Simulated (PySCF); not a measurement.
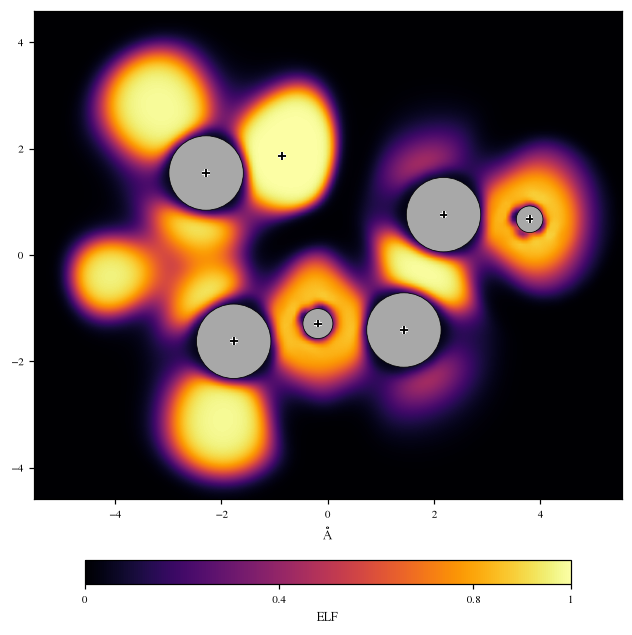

The ELF on a plane through atoms (crosses mark nuclei in the plane; grey discs cover the cores).

These are results of PBE0/pcSseg-1, SCF density, gas phase, non-relativistic (PySCF 2.14.0), not measurements.

Candidates:
A. C4H8OSSi
B. C3H6F4Si
C. CH11FOSi4 (SMILES F[SiH2][SiH2]O[SiH2]C[SiH3])

Question: Which system is this?

Answer: Candidate C: CH11FOSi4 on the plane of atoms Si2, Si3 and O4, which holds F, Si, O and H. Si–O (1.62 Å): the ELF peaks at about 0.85 between the atoms; a polar covalent bond. Si–F (1.62 Å): the ELF peaks at about 0.85 in the valence shell of F, 0.6 Å from its nucleus, and is about 0.50 at the midpoint.

Time and hardware: 3 timed runs behind this (PBE0/pcSseg-1 NMR shielding; inputs of 14 to 18 atoms) needed 53 to 86 s of wall time each, on one thread of Arm Neoverse N1. The hosts were shared, so the times are rough.
